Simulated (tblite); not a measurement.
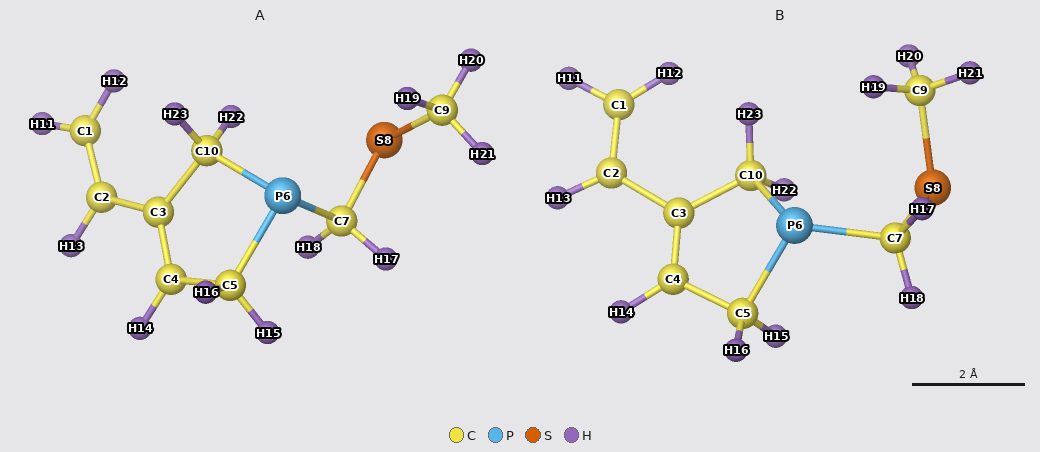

Two geometries of C$_{8}$H$_{13}$PS, drawn at one scale. One is the start of a relaxation, the other its converged end. A ball-and-stick model, seen at a tilt.

Method: GFN2-xTB geometry optimisation, gas phase (tblite). 

Which of the two is the end point?

Structure A is the relaxed one. The energy falls by 29.3 kcal/mol in 222 geometry steps. H18 moves most after the best rigid fit: 2.62 Å. Largest moves by element: H 2.62 Å, C 1.34 Å, S 1.11 Å, P 0.58 Å. Near-neighbour distances that change, for instance: C2–C3 1.517 → 1.448 Å, C3–C4 1.274 → 1.335 Å, C3–C10 1.460 → 1.506 Å, P6–C7 1.833 → 1.874 Å. Bond angles that change, for instance: C7–P6–C10 114.0° → 96.3°, C5–P6–C7 111.3° → 95.7°, H15–C5–H16 115.7° → 107.2°. Among other motions, torsion angles change about P6–C7 by about 65°, P6–C10 by about 60°, C4–C5 by about 40°.

Cost: the GFN2-xTB geometry optimisation behind this (23 atoms in its input) needed 2.4 s of wall time on one thread of Arm Neoverse V1, with a peak memory of 0.18 GiB. The host was shared, so the time is rough.
